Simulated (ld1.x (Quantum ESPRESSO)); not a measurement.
# A PAW potential for W, from input to tests

Aim: build the potential from the settings below, then test how well it stands in for the atom: other configurations, scattering, ghost states and the plane-wave cutoff that it needs.

Method: ld1.x (Quantum ESPRESSO) 7.5, PBE, scalar-relativistic.

## 1. The design

Typed settings, in words:

```json
{
 "element": "tungsten (W, Z = 74)",
 "type": "PAW",
 "frozen core": "[Xe] 4f14",
 "valence charge": "6",
 "reference configuration": "5d4 6s2 6p0",
 "partial waves": "6s (bound): rcut 1.95, rcutus 2.60 bohr; 6s channel at 4.9 Ry: rcut 1.95, rcutus 2.60 bohr; 6p (bound, empty): rcut 2.40, rcutus 3.05 bohr; 6p channel at 0.55 Ry: rcut 2.40, rcutus 3.05 bohr; 5d (bound): rcut 2.25, rcutus 2.90 bohr; 5d channel at 4.5 Ry: rcut 2.25, rcutus 2.90 bohr",
 "local potential": "all-electron potential smoothed inside 2.05 bohr (lloc = -2)",
 "core correction": "not asked for",
 "augmentation charge": "BESSEL, radius 1.70 bohr"
}
```

The nodes and maxima of the atom's own shells, from an earlier all-electron run, set the scale for the radii.

All-electron outer shells of the reference configuration (PBE, scalar-relativistic, ld1.x):

| shell | level (eV) | outermost node (bohr) | outermost maximum (bohr) |
| --- | --- | --- | --- |
| 5p | -43.20 | 0.57 | 1.09 |
| 4f | -33.21 | – | 0.43 |
| 6s | -5.71 | 1.28 | 2.67 |
| 5d | -4.48 | 0.63 | 1.49 |
| 6p | -1.36 | 1.54 | 3.75 |

## 2. Generating the potential

Input file W.in:

```
 &input
   title='W', zed=74., rel=1, dft='PBE', iswitch=3,
   config='[Xe] 4f14 5d4 6s2 6p0',
   nld=3, rlderiv=3.30, eminld=-2.0, emaxld=5.0, deld=0.02
 /
 &inputp
   pseudotype=3, lpaw=.true., tm=.true., lloc=-2, rcloc=2.05,
   nlcc=.false.,
   which_augfun='BESSEL', rmatch_augfun=1.70,
   file_pseudopw='W.UPF', file_wfcaegen='ae.wfc', file_wfcncgen='nc.wfc', file_beta='beta', file_chi='chi', file_wfcusgen='us.wfc'
 /
6
6S  1  0   2.00   0.00  1.95  2.60  0.0
6S  1  0   0.00   4.90  1.95  2.60  0.0
6P  2  1   0.00   0.00  2.40  3.05  0.0
6P  2  1   0.00   0.55  2.40  3.05  0.0
5D  3  2   4.00   0.00  2.25  2.90  0.0
5D  3  2   0.00   4.50  2.25  2.90  0.0
 &test
   configts(1)='5d4 6s2 6p0'
 /
```

On the command line:

```bash
$ ld1.x < W.in > W.out
```

What the program wrote to W.out (without the banner and most projector matrices):

```text
     Program LD1 v.7.5
     --------------------------- All-electron run ----------------------------

     W
     scalar relativistic calculation

     atomic number is 74.00
     dft =PBE   lsd =0 sic =0 latt =0  beta=0.20 tr2=1.0E-14
     Exchange-correlation= PBE
                           (   1   4   3   4   0   0   0)
     mesh =1273 r(mesh) =  99.08072 a.u. xmin = -7.00 dx = 0.01250
     1 Ry =  13.60569312 eV, c = 137.03599908

     n l     nl                  e(Ry)          e(Ha)          e(eV)
     1 0     1S 1( 2.00)     -5108.0325     -2554.0163    -69498.3227
     2 0     2S 1( 2.00)      -881.6250      -440.8125    -11995.1197
     2 1     2P 1( 6.00)      -770.9375      -385.4687    -10489.1389
     3 0     3S 1( 2.00)      -203.0444      -101.5222     -2762.5605
     3 1     3P 1( 6.00)      -170.2715       -85.1358     -2316.6624
     4 0     4S 1( 2.00)       -41.8880       -20.9440      -569.9155
     4 1     4P 1( 6.00)       -31.1402       -15.5701      -423.6836
     3 2     3D 1(10.00)      -132.6048       -66.3024     -1804.1802
     5 0     5S 1( 2.00)        -5.8117        -2.9059       -79.0726
     5 1     5P 1( 6.00)        -3.1753        -1.5876       -43.2016
     4 2     4D 1(10.00)       -17.5243        -8.7621      -238.4301
     4 3     4F 1(14.00)        -2.4407        -1.2203       -33.2069
     5 2     5D 1( 4.00)        -0.3293        -0.1646        -4.4800
     6 0     6S 1( 2.00)        -0.4199        -0.2099        -5.7127
     6 1     6P 1( 0.00)        -0.1001        -0.0500        -1.3613

     final scf error:  6.9E-15 reached in  30 iterations

     Etot =  -32285.036163 Ry,  -16142.518081 Ha, -439260.294494 eV

     Ekin =   35580.599384 Ry,   17790.299692 Ha,  484098.716355 eV
     Encl =  -79832.739882 Ry,  -39916.369941 Ha,-1086179.759998 eV
     Eh   =   12612.479938 Ry,    6306.239969 Ha,  171601.531560 eV
     Exc  =    -645.375604 Ry,    -322.687802 Ha,   -8780.782411 eV

     normalization and overlap integrals

     s(1S/1S) =  1.000000  <r> =   0.0183  <r2> =    0.0005  r(max) =   0.0115
     s(2S/2S) =  1.000000  <r> =   0.0776  <r2> =    0.0071  r(max) =   0.0653
     s(2P/2P) =  1.000000  <r> =   0.0694  <r2> =    0.0059  r(max) =   0.0541
     s(3S/3S) =  1.000000  <r> =   0.2010  <r2> =    0.0462  r(max) =   0.1842
     s(3P/3P) =  1.000000  <r> =   0.2013  <r2> =    0.0470  r(max) =   0.1842
     s(4S/4S) =  1.000000  <r> =   0.4495  <r2> =    0.2281  r(max) =   0.4204
     s(4P/4P) =  1.000000  <r> =   0.4780  <r2> =    0.2599  r(max) =   0.4419
     s(3D/3D) =  1.000000  <r> =   0.1824  <r2> =    0.0390  r(max) =   0.1490
     s(5S/5S) =  1.000000  <r> =   1.0670  <r2> =    1.2795  r(max) =   0.9593
     s(5P/5P) =  1.000000  <r> =   1.2493  <r2> =    1.7716  r(max) =   1.0870
     s(4D/4D) =  1.000000  <r> =   0.5113  <r2> =    0.3030  r(max) =   0.4531
     s(4F/4F) =  1.000000  <r> =   0.6078  <r2> =    0.4644  r(max) =   0.4310
     s(5D/5D) =  1.000000  <r> =   2.0741  <r2> =    5.2814  r(max) =   1.4858
     s(6S/6S) =  1.000000  <r> =   3.1762  <r2> =   11.5366  r(max) =   2.6736
     s(6P/6P) =  1.000000  <r> =   4.8422  <r2> =   27.6044  r(max) =   3.7469

     ------------------------ End of All-electron run ------------------------

     --------------------- Generating PAW atomic setup --------------------

      Generating local potential from pseudized AE potential:
      Matching radius rcloc =   2.0500
      Enforcing V''(0)=0 (lloc=-2)

      Local pseudo, rcloc= 2.056 Estimated cut-off energy=     7.73 Ry

      Computing core charge for PAW:

       r > 1.58 : true rho core
       r < 1.58 : rho core = a sin(br)/r    a=   6.15  b=   1.68

      Integrated core pseudo-charge :   7.68
      Wfc-us  6S rcutus= 2.575  Estimated cut-off energy=     6.61 Ry
      Wfc-us  6S rcutus= 2.575  Estimated cut-off energy=    15.95 Ry
      Wfc-us  6P rcutus= 3.068  Estimated cut-off energy=     7.64 Ry
      Wfc-us  6P rcutus= 3.068  Estimated cut-off energy=     8.56 Ry
      Wfc-us  5D rcutus= 2.918  Estimated cut-off energy=    13.79 Ry
      Wfc-us  5D rcutus= 2.918  Estimated cut-off energy=    17.96 Ry

     Required augmentation: BESSEL   radius:    1.700000
     Suggested rho cutoff for augmentation:  34.16 Ry

     Estimated PAW energy = -654.361744 Ryd

     The PAW screened D coefficients
     0.61499     0.41437     0.00000     0.00000     0.00000     0.00000
     0.41437     0.52021     0.00000     0.00000     0.00000     0.00000
     0.00000     0.00000     0.14428     0.20625     0.00000     0.00000
     0.00000     0.00000     0.20625     0.29510     0.00000     0.00000
     0.00000     0.00000     0.00000     0.00000    -0.44820     0.15187
     0.00000     0.00000     0.00000     0.00000     0.15187     0.64189

     The PAW descreened D coefficients (US)
     0.42100     0.51543     0.00000     0.00000     0.00000     0.00000
     0.51543     0.90141     0.00000     0.00000     0.00000     0.00000
     0.00000     0.00000     0.11447     0.13766     0.00000     0.00000
     0.00000     0.00000     0.13766     0.16477     0.00000     0.00000
     0.00000     0.00000     0.00000     0.00000     2.02345     1.67021
     0.00000     0.00000     0.00000     0.00000     1.67021     1.01082

     ------------------- End of pseudopotential generation -------------------

     [... the all-electron block is printed once more ...]


     Computing logarithmic derivative in   3.28611
     Computing logarithmic derivative in   3.28611
     Computing the partial wave expansion
     R is outside the sphere for l=    0 j= 0.00
     R is outside the sphere for l=    0 j= 0.00
     R is outside the sphere for l=    1 j= 0.00
     R is outside the sphere for l=    1 j= 0.00
     R is outside the sphere for l=    2 j= 0.00
     R is outside the sphere for l=    2 j= 0.00

     ---------------------- Testing the pseudopotential ----------------------

     W
     scalar relativistic calculation

     atomic number is 74.00   valence charge is  6.00
     dft = SLA  PW   PBX  PBC   lsd =0 sic =0 latt =0  beta=0.20 tr2=1.0E-14
     mesh =1273 r(mesh) =  99.08072 xmin = -7.00 dx = 0.01250

     n l     nl             e AE (Ry)        e PS (Ry)    De AE-PS (Ry)
     3 2     5D   1( 4.00)       -0.32927       -0.32929        0.00002
     1 0     6S   1( 2.00)       -0.41988       -0.41986       -0.00001
     2 1     6P   1( 0.00)       -0.10005       -0.10003       -0.00002

     eps = 3.3E-17  iter =  6

     Etot =  -32285.036163 Ry,  -16142.518081 Ha, -439260.294494 eV
     Etotps =  -654.361657 Ry,    -327.180829 Ha,   -8903.043903 eV

     Ekin =      44.121576 Ry,      22.060788 Ha,     600.304622 eV
     Encl =     -66.598320 Ry,     -33.299160 Ha,    -906.116305 eV
     Ehrt =      13.490191 Ry,       6.745096 Ha,     183.543404 eV
     Ecxc =    -645.375105 Ry,    -322.687552 Ha,   -8780.775625 eV

     ---------------------- End of pseudopotential test ----------------------
```

Run time: 3.2 s. Hardware: 1 thread of Intel Xeon Platinum 8488C, shared host. (Generation and the later configuration tests together.)

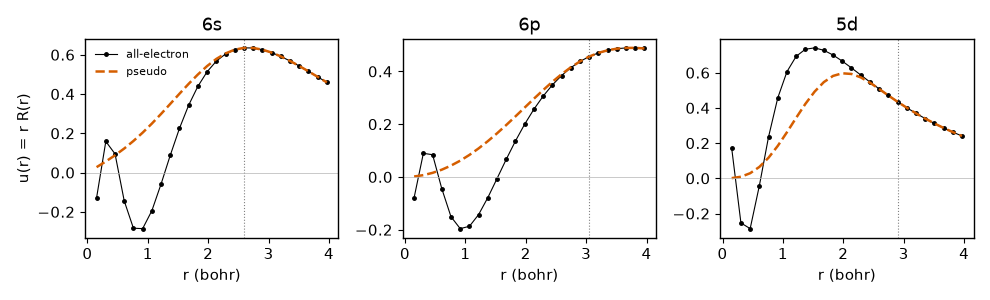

All-electron and pseudo partial waves (6s, 6p, 5d), with the matching radii dotted. The curves join 26 sampled radii, too few to resolve the innermost nodes.

(Continued in part 2 of 2.)
